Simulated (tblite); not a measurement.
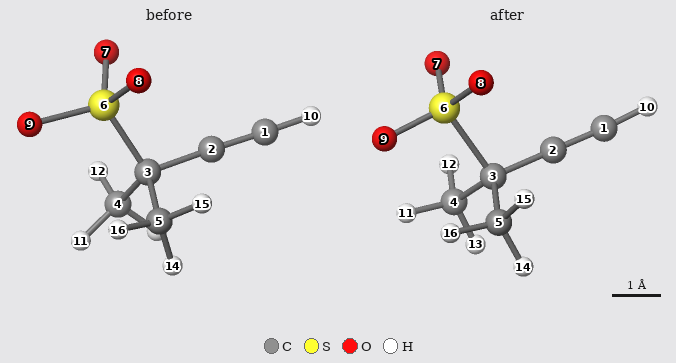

The structure of C5H7O3S (charge −1) before (left) and after (right) a relaxation, at one scale.

A ball-and-stick model, seen at a tilt.

The calculation used GFN2-xTB geometry optimisation, gas phase (tblite). 

Q: What changed between the two?

A: The largest move after the best rigid fit is that of H11, 0.63 Å. By element the largest moves are H 0.63 Å, O 0.47 Å, C 0.19 Å, S 0.09 Å. Some distances before and after: S6–O9 1.677 → 1.463 Å, C3–S6 1.769 → 1.877 Å, S6–O8 1.531 → 1.458 Å, C2–C3 1.477 → 1.426 Å. Bond angles that change, for instance: C3–S6–O9 112.9° → 103.2°, C4–C3–S6 113.5° → 104.3°, C3–C5–H14 104.2° → 112.3°. Among other motions, groups turn about C3–C4 by about 25°. The energy falls by 160.6 kJ/mol in 70 geometry steps.

Timing: the GFN2-xTB geometry optimisation behind this (16 atoms in its input) took 0.5 s of wall time on one thread of Arm Neoverse V1, with a peak memory of 0.18 GiB. The host was shared with other jobs.
